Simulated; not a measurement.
# Work function of Cu(310)

A slab of Cu(310) between vacuum on both sides (PBEsol, 16 × 12 k-points in the plane). The curve is the electrostatic potential energy of an electron, averaged over planes parallel to the surface; zero is the Fermi level.

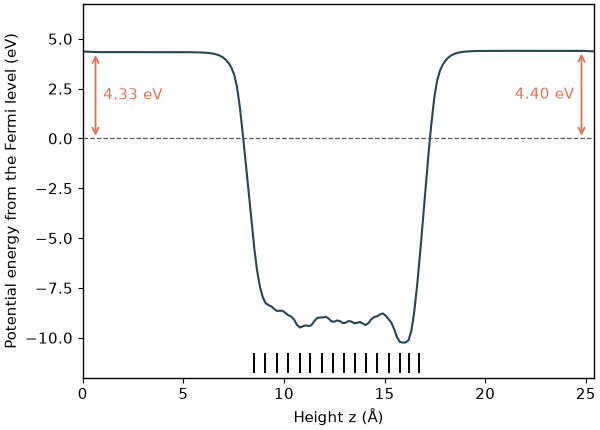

Away from the slab the potential is flat, and its height above the Fermi level is the work function: 4.40 eV on the upper face and 4.33 eV on the lower one. The difference of 0.07 eV is the step that the slab's dipole makes between its two sides. The ticks at the foot mark the 16 atomic layers, 8.2 Å from the first to the last. Near the lower face the layers keep the bulk's spacing, near the upper one they are relaxed. Near the atoms the curve depends on how their cores are smoothed; only its flat parts count here.

Values given without a source come from calculations.

Run time: 4 min on 4 threads of Intel Xeon Platinum 8488C (Sapphire Rapids), shared host (SCF and DOS, PBEsol, Cu, 16 atoms, k-mesh 16×12×1, cutoff 420 eV).
